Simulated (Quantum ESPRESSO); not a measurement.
# Match the bands to the compounds

PdS₂ and PtS₂ in single layers of one structure, both calculated in Quantum ESPRESSO with the PBE functional. They differ in one element alone, Pd and Pt, which stand in one column of the periodic table. Each panel has its zero at its own valence-band top.

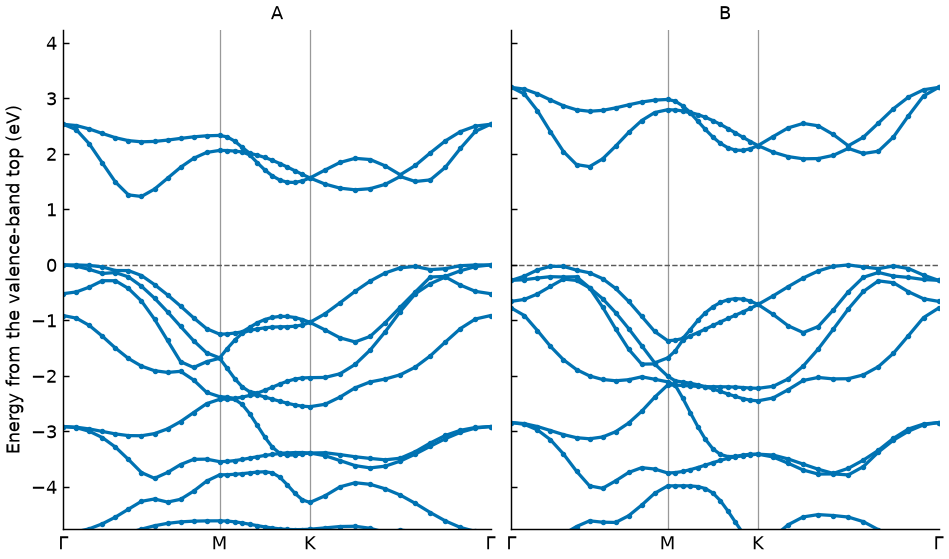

**Which panel shows which compound? The gap rises down the column in these runs.**

A is PdS₂ and B is PtS₂.

| compound | a (Å) | gap on the path (eV) | kind | valence top | conduction bottom |
| --- | --- | --- | --- | --- | --- |
| PdS₂ | 3.56 | 1.23 | indirect | Γ | between M and Γ (about 50 % of the way from M) |
| PtS₂ | 3.57 | 1.77 | indirect | between K and Γ (about 50 % of the way from K) | between Γ and M (about 50 % of the way from Γ) |

Both gaps are indirect on this path. Spin–orbit coupling is left out, which matters most for the heaviest of them.

Measured cost of this study's runs, whether or not they are used above (Quantum ESPRESSO's pw.x, PBE, 3 atoms, cutoff 40 Ry), on shared hosts:

| run | formula | k-mesh | hardware | wall time |
| --- | --- | --- | --- | --- |
| SCF | PdS2 | 12×12×1 | 4 MPI ranks of Arm Neoverse V1 | 17 s |
| bands at fixed density | PdS2 | – | 4 MPI ranks of Arm Neoverse V1 | 22 s |
| SCF | PtS2 | 12×12×1 | 4 MPI ranks of AMD EPYC 9R14 (Zen 4) | 10 s |
| bands at fixed density | PtS2 | – | 4 MPI ranks of AMD EPYC 9R14 (Zen 4) | 12 s |

Each time is that of one step. Some steps read the files of earlier runs, which need not all be listed here.

[This study's Quantum ESPRESSO runs used version 7.5.]
